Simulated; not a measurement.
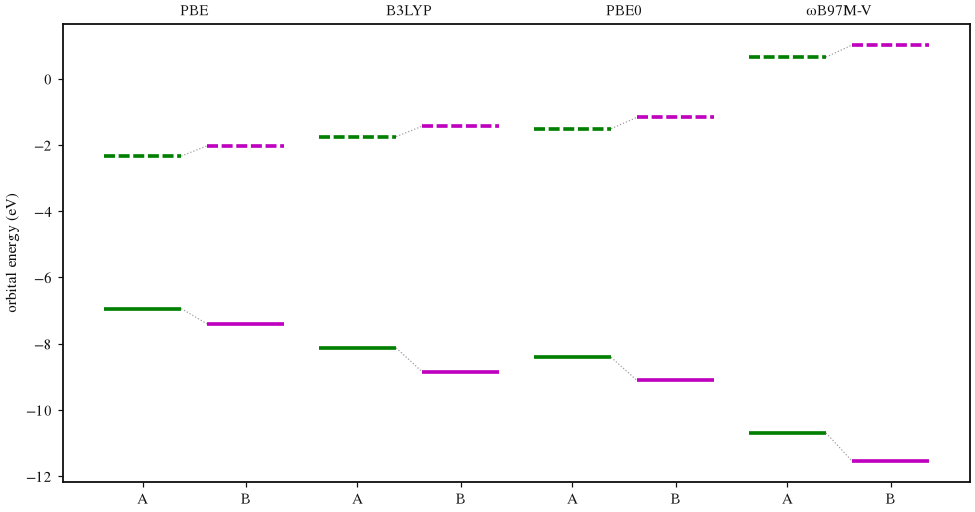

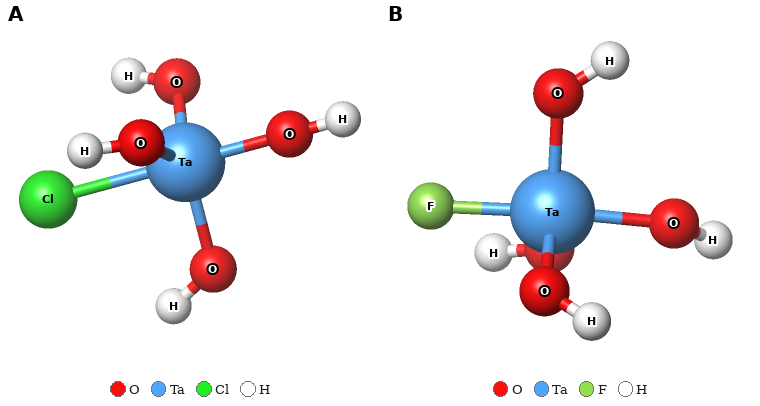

One change: A, TaH₄O₄Cl (SMILES [OH][Ta]([OH])([OH])([OH])[Cl]), becomes B, TaH₄O₄F (SMILES [OH][Ta]([OH])([OH])([OH])[F]). Cl on Ta is replaced by F. HOMO (solid) and LUMO (dashed) computed in def2-TZVPP at PBE0-D4/def2-TZVP geometries, both minima by their frequencies, gas phase. Empty levels above zero depend strongly on the basis.

### What does the change do to HOMO and LUMO?

PBE: the HOMO falls by 0.46 eV, the LUMO rises by 0.31 eV, and the separation goes from 4.60 to 5.37 eV. B3LYP: the HOMO falls by 0.72 eV, the LUMO rises by 0.31 eV, and the separation goes from 6.38 to 7.41 eV. PBE0: the HOMO falls by 0.70 eV, the LUMO rises by 0.34 eV, and the separation goes from 6.90 to 7.94 eV. ωB97M-V: the HOMO falls by 0.84 eV, the LUMO rises by 0.36 eV, and the separation goes from 11.35 to 12.55 eV.

### Do the functionals agree on the effect?

They agree on the direction for both levels; the HOMO shift lies between −0.84 and −0.46 eV and the LUMO shift between 0.31 and 0.36 eV, while the separations themselves differ by up to 7.2 eV between functionals.

Caveats: core potentials past krypton; spin-orbit coupling is left out, and with Ta it can shift these values.
